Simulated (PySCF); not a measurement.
## Electronic structure of C6H10 (spirohexane) in real space

```yaml
atoms:
  - { symbol: C, position_ang: [1.7743, -0.2878, -0.0219] }
  - { symbol: C, position_ang: [0.6808, -0.4127, 1.0622] }
  - { symbol: C, position_ang: [-0.3183, 0.1110, 0.0345] }
  - { symbol: C, position_ang: [0.8220, 0.5980, -0.8555] }
  - { symbol: C, position_ang: [-1.5269, -0.6286, -0.4430] }
  - { symbol: C, position_ang: [-1.6706, 0.7016, 0.2462] }
  - { symbol: H, position_ang: [1.9707, -1.2511, -0.5153] }
  - { symbol: H, position_ang: [2.7371, 0.1502, 0.2797] }
  - { symbol: H, position_ang: [0.8314, 0.2948, 1.8935] }
  - { symbol: H, position_ang: [0.4932, -1.4138, 1.4808] }
  - { symbol: H, position_ang: [1.0236, 1.6730, -0.7205] }
  - { symbol: H, position_ang: [0.7446, 0.3864, -1.9333] }
  - { symbol: H, position_ang: [-1.7101, -0.6730, -1.5211] }
  - { symbol: H, position_ang: [-1.8280, -1.5275, 0.1037] }
  - { symbol: H, position_ang: [-1.9516, 1.5685, -0.3596] }
  - { symbol: H, position_ang: [-2.0710, 0.7150, 1.2644] }
```

Geometry: PBE0-D3(BJ)/def2-SVP.

Theory: PBE0/pcSseg-1, SCF density, gas phase, non-relativistic (PySCF).

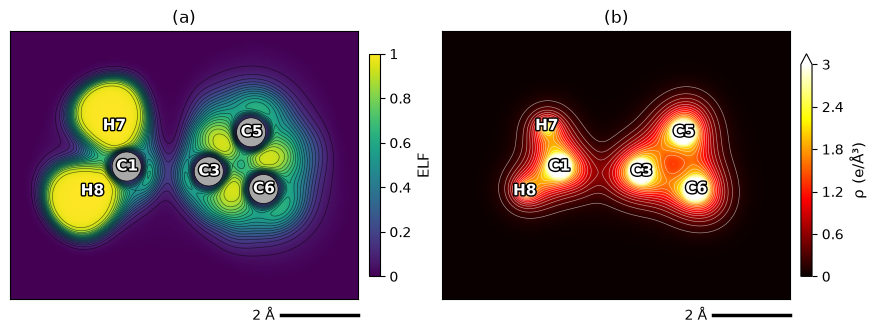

Figure 1. (a) electron localisation function; (b) total electron density on the plane of atoms C3, C5 and C6. Grey discs cover the atomic cores in the ELF map.

Question: Read the bonding off the picture.

Answer: The plane passes through C and H nuclei. C–C (1.49 Å): the density is about 1.6 e/Å³ at the midpoint; the ELF peaks at about 0.90 between the atoms; localised, covalent bonding. C–H (1.10 Å): ρ at the midpoint is about 1.9 e/Å³; the ELF climbs to about 1 towards the hydrogen, as it does in any bond to H: an ordinary covalent bond to hydrogen.

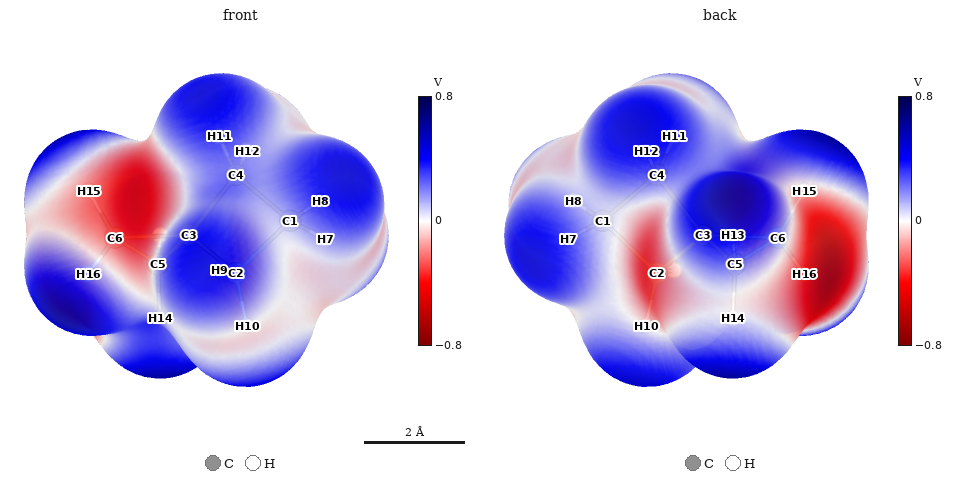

Figure 2. The electrostatic potential painted on the density surface at 0.002 e/bohr³, seen from the front and from behind; red is negative and blue positive.

Question: Describe the electrostatic potential map.

Answer: The most negative region (about −0.6 V, or −14 kcal/mol for a unit charge) lies over C5 and C6, the most positive (about +0.6 V, or +14 kcal/mol for a unit charge) over H13, H14, H15 and H16.

Question: How polar is the molecule by this calculation?

Answer: Its dipole moment is 0.16 D.

Cost: the PBE0/pcSseg-1 NMR shielding run behind this (16 atoms in its input) needed 19 s on one thread of Arm Neoverse V1, with a peak memory of 0.88 GiB. The host was shared with other jobs, which can slow a run.
